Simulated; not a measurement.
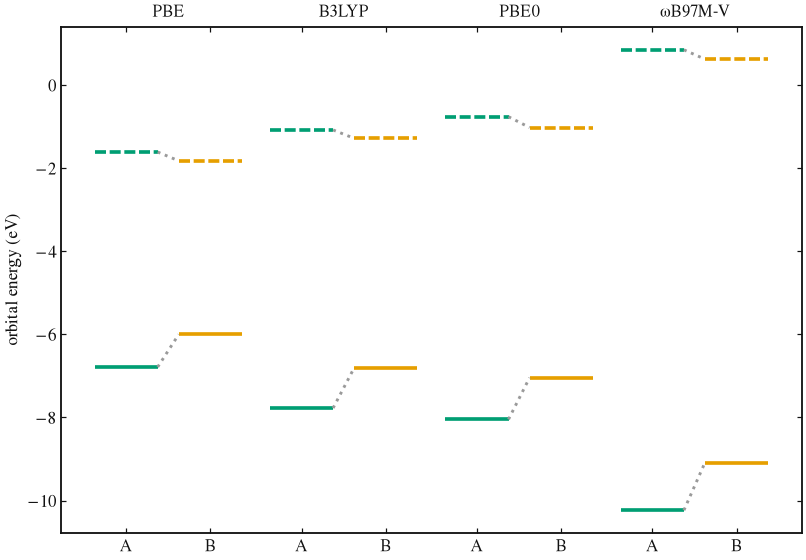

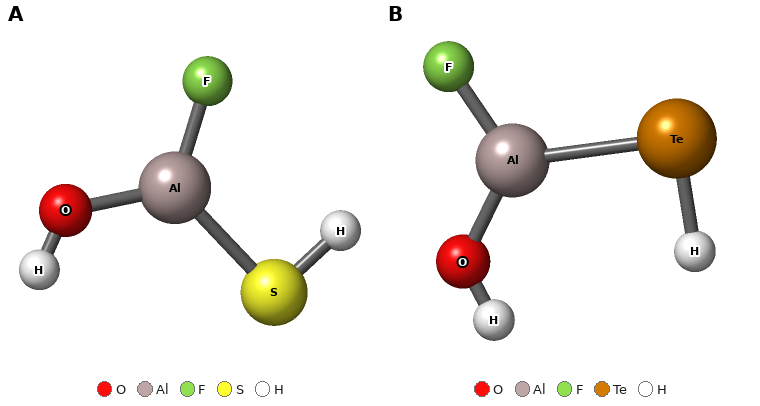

One change: A, AlH₂SOF (SMILES [OH][Al]([F])[SH]), becomes B, AlH₂TeOF (SMILES [OH][Al]([F])[TeH]). SH on Al is replaced by TeH. HOMO (solid) and LUMO (dashed) computed in def2-TZVPP at PBE0-D4/def2-TZVP geometries, both minima by their frequencies, gas phase. Empty levels above zero depend strongly on the basis.

What does the change do to HOMO and LUMO?

Answer. PBE: the HOMO rises by 0.79 eV, the LUMO falls by 0.21 eV, and the separation goes from 5.18 to 4.18 eV. B3LYP: the HOMO rises by 0.97 eV, the LUMO falls by 0.20 eV, and the separation goes from 6.69 to 5.53 eV. PBE0: the HOMO rises by 1.00 eV, the LUMO falls by 0.26 eV, and the separation goes from 7.29 to 6.02 eV. ωB97M-V: the HOMO rises by 1.15 eV, the LUMO falls by 0.23 eV, and the separation goes from 11.08 to 9.71 eV.

Do the functionals agree on the effect?

Answer. They agree on the direction for both levels; the HOMO shift lies between 0.79 and 1.15 eV and the LUMO shift between −0.26 and −0.20 eV, while the separations themselves differ by up to 5.9 eV between functionals.

Note: core potentials past krypton; spin-orbit coupling is left out, and with Te it can shift these values.
